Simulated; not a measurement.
C2H5FSn

Input

```
crystal:
  periodic: [false, false, false]
  atoms:
    - {symbol: F, position_ang: [-1.650173, -0.796377, 0.850025]}
    - {symbol: C, position_ang: [-0.557514, -0.054811, 0.809490]}
    - {symbol: C, position_ang: [-0.468989, 1.005082, -0.015076]}
    - {symbol: Sn, position_ang: [0.935193, -0.497367, -1.538433]}
    - {symbol: H, position_ang: [0.199356, -0.361792, 1.521337]}
    - {symbol: H, position_ang: [-1.315998, 1.306008, -0.617745]}
    - {symbol: H, position_ang: [0.357944, 1.691836, 0.109873]}
    - {symbol: H, position_ang: [0.337074, -1.976701, -0.779428]}
    - {symbol: H, position_ang: [2.251606, -0.362179, -0.357141]}
basis:
  gaussian: {orbitals: def2-TZVPP}
hamiltonian: {xc: pbe0, dispersion: d4}
output: {orbitals: {seedname: orbitals}}
```

Command:

```sh
dft run in.yaml --threads 4 --pin off --events-out ev --progress --plain --max-ram 10444MiB
```

Geometry: PBE0-D4/def2-TZVP; core potentials replace the inner electrons of Sn.

All numbers below come from RKS PBE0-D4/def2-TZVPP.

Predict the electron density and electron localisation function between the atoms.

Answer. C–F (1.32 Å): ρ is about 2.4 e/Å³ halfway; the ELF peaks at about 0.85 between the atoms (a polar covalent bond).
C–C (1.35 Å): ρ at the midpoint is about 2.3 e/Å³; the ELF peaks at about 0.95 between the atoms, as expected for localised, covalent bonding.
C–H (1.08 Å): the density is about 2 e/Å³ at the midpoint; the ELF climbs to about 1 towards the hydrogen, as it does in any bond to H (a covalent bond by its length).

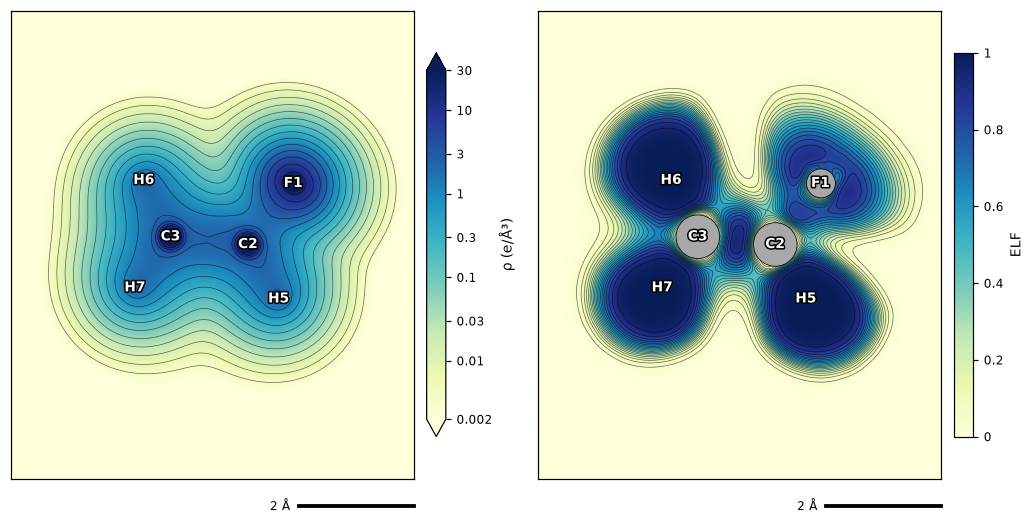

Computed electron density and electron localisation function on the plane of atoms C3, C2 and H5, in this order. Grey discs cover the atomic cores in the ELF map. 

Timing: a run of the PBE0-D4/def2-TZVPP single point behind this (9 atoms in its input) took 1.8 s of wall time on 4 threads of Arm Neoverse V2. The host was shared, so the time is rough. The program was a development build.
